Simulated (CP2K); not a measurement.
# Si2H2OF2 (SMILES F[Si]1(F)O[SiH2]1) at GFN1-xTB

Aim: the vertical ionisation energy of Si2H2OF2 at GFN1-xTB, from 2 runs. 

Program for the calculation: CP2K 2026.2.

3 further runs of the same task are left out: 3 set aside as unsound or not needed.

## Step 1: Starting point

Si2H2OF2: 7 atoms, total charge 0, spin state singlet. SMILES: `F[Si]1(F)O[SiH2]1`. Geometry: relaxed at PBE0-D4/def2-TZVP.

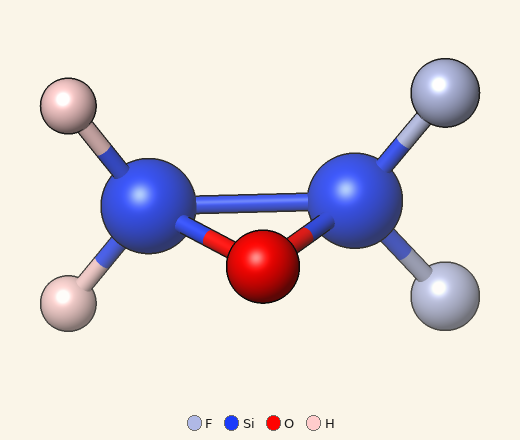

Viewed from a chosen angle; fluorine light blue, silicon blue, oxygen red, hydrogen pink.

## Step 2: The energy at GFN1-xTB

calc.inp

```
&GLOBAL
   PROJECT calc
   RUN_TYPE ENERGY
   PRINT_LEVEL MEDIUM
&END GLOBAL

&FORCE_EVAL
   METHOD QUICKSTEP
   &DFT
      &QS
         METHOD XTB
         EPS_DEFAULT 1.0E-10
         &XTB
            GFN_TYPE 1
            CHECK_ATOMIC_CHARGES F
         &END XTB
      &END QS
      &POISSON
         PERIODIC NONE
         POISSON_SOLVER ANALYTIC
      &END POISSON
      &SCF
         SCF_GUESS ATOMIC
         EPS_SCF 1.0E-06
         MAX_SCF 150
         &DIAGONALIZATION
            ALGORITHM STANDARD
         &END DIAGONALIZATION
         &MIXING
            METHOD BROYDEN_MIXING
            ALPHA 0.2
            NBUFFER 8
         &END MIXING
      &END SCF
      &PRINT
         &MOMENTS
            PERIODIC F
            REFERENCE COM
            MAX_MOMENT 1
         &END MOMENTS
         &MO ON
            ENERGIES T
            OCCUPATION_NUMBERS T
            NDIGITS 6
            &EACH
               QS_SCF 0
            &END EACH
            ADD_LAST NUMERIC
         &END MO
         &HIRSHFELD OFF
         &END HIRSHFELD
      &END PRINT
   &END DFT
   &SUBSYS
      &CELL
         ABC 11.9 14.5 13.2
         PERIODIC NONE
      &END CELL
      &COORD
         F      6.223850     5.687500     8.219650
         Si     5.837550     6.273600     6.805950
         F      5.605450     5.011600     5.886750
         O      6.903150     7.377500     6.203750
         Si     5.494850     8.358200     6.293050
         H      5.597350     9.488400     7.245850
         H      4.996850     8.832400     4.980350
      &END COORD
   &END SUBSYS
&END FORCE_EVAL
```

Run with:

```console
OMP_NUM_THREADS=1 cp2k.psmp -i calc.inp > calc.out 2>&1
```

Standard output:

```text
CP2K| version string:                                       CP2K version 2026.2
[...]
 GLOBAL| Method name                                                        CP2K
[...]
 GLOBAL| Run type                                                         ENERGY
[...]
                             - Atoms:                                          7
[...]
                             - Spherical basis functions:                     34
[...]
 Number of electrons:                                                         30
[...]
     1 NoMix/Diag. 0.20E+00    0.0     1.40314154       -19.6763975602 -1.97E+01
[...]
    63 Broy./Diag. 0.20E+00    0.0     0.00000072       -19.9823496729 -7.26E-07
  *** SCF run converged in    63 steps ***
[...]
 TB_DIPOLE| Moment [Debye]         -2.68317637       2.09934543       0.10336553
 TB_DIPOLE| Derivative [a.u.]       0.00000000       0.00000000       0.00000000
[...]
 ENERGY| Total FORCE_EVAL ( QS ) energy [hartree]            -19.982349672875479
[...]
```

Wall time 0.3 s (1 thread of Arm Neoverse V2, shared host).

## Step 3: The doublet cation

molecule.inp

```
&force_eval
 method QS
 &dft
  charge 1
  multiplicity 2
  unrestricted_kohn_sham T
  # Quickstep
  &qs
   method XTB
   eps_default 1.0E-10
   &xtb
    gfn_type 1
    check_atomic_charges F
   &end xtb
  &end qs
  &poisson
   periodic NONE
   poisson_solver ANALYTIC
  &end poisson
  # SCF settings
  &scf
   scf_guess ATOMIC
   eps_scf 1.0E-06
   max_scf 150
   &diagonalization
    algorithm STANDARD
   &end diagonalization
   &mixing
    method BROYDEN_MIXING
    alpha 0.2
    nbuffer 8
   &end mixing
  &end scf
  # extra output
  &print
   &moments
    periodic F
    reference COM
    max_moment 1
   &end moments
   &mo ON
    energies T
    occupation_numbers T
    ndigits 6
    &each
     qs_scf 0
    &end each
    add_last NUMERIC
   &end mo
   &hirshfeld OFF
   &end hirshfeld
  &end print
 &end dft
 # atoms, cell and kinds
 &subsys
  &cell
   abc 11.9 14.5 13.2
   periodic NONE
  &end cell
  &coord
   F      6.223850     5.687500     8.219650
   Si     5.837550     6.273600     6.805950
   F      5.605450     5.011600     5.886750
   O      6.903150     7.377500     6.203750
   Si     5.494850     8.358200     6.293050
   H      5.597350     9.488400     7.245850
   H      4.996850     8.832400     4.980350
  &end coord
 &end subsys
&end force_eval

&global
 project_name molecule
 run_type ENERGY
 print_level MEDIUM
&end global
```

Run with:

```console
OMP_NUM_THREADS=1 cp2k.psmp -i molecule.inp -o molecule.out
```

Standard output:

```text
CP2K| version string:                                       CP2K version 2026.2
[...]
 GLOBAL| Method name                                                        CP2K
[...]
 GLOBAL| Run type                                                         ENERGY
[...]
                             - Atoms:                                          7
[...]
                             - Spherical basis functions:                     34
[...]
 Number of electrons:                                                         15
[...]
     1 NoMix/Diag. 0.20E+00    0.0     0.83331169       -18.9552168205 -1.90E+01
[...]
    71 Broy./Diag. 0.20E+00    0.0     0.00000085       -19.4738682904  4.45E-06
  *** SCF run converged in    71 steps ***
[...]
 TB_DIPOLE| Moment [Debye]         -3.42548797       5.44405286      -0.66868860
 TB_DIPOLE| Derivative [a.u.]       0.00000000       0.00000000       0.00000000
[...]
 ENERGY| Total FORCE_EVAL ( QS ) energy [hartree]            -19.473868290384580
[...]
```

It took 0.34 s on 1 thread of Arm Neoverse V2, shared host.

## Step 4: What came out

Level: GFN1-xTB.

| quantity | value |
| --- | --- |
| singlet Si2H2OF2: total energy | -19.98235 Eh |
| singlet Si2H2OF2: dipole moment (from atomic charges alone) | 3.41 D |
| singlet Si2H2OF2: HOMO energy | -10.81 eV |
| singlet Si2H2OF2: dispersion energy | -5.21 kJ/mol |
| doublet cation: total energy | -19.47387 Eh |
| doublet cation: HOMO energy (highest over α and β) | -16.89 eV |
| doublet cation: dispersion energy | -5.21 kJ/mol |
| vertical ionisation energy (to the doublet cation) | 13.836 eV |

**Reading.** The vertical ionisation energy comes to 13.84 eV (319 kcal/mol). xTB total energies overstate such differences by several eV unless an empirical shift is taken off; none is applied here. The dipole (singlet Si2H2OF2) comes from point charges on the atoms alone, without atomic dipoles, so it is partial.
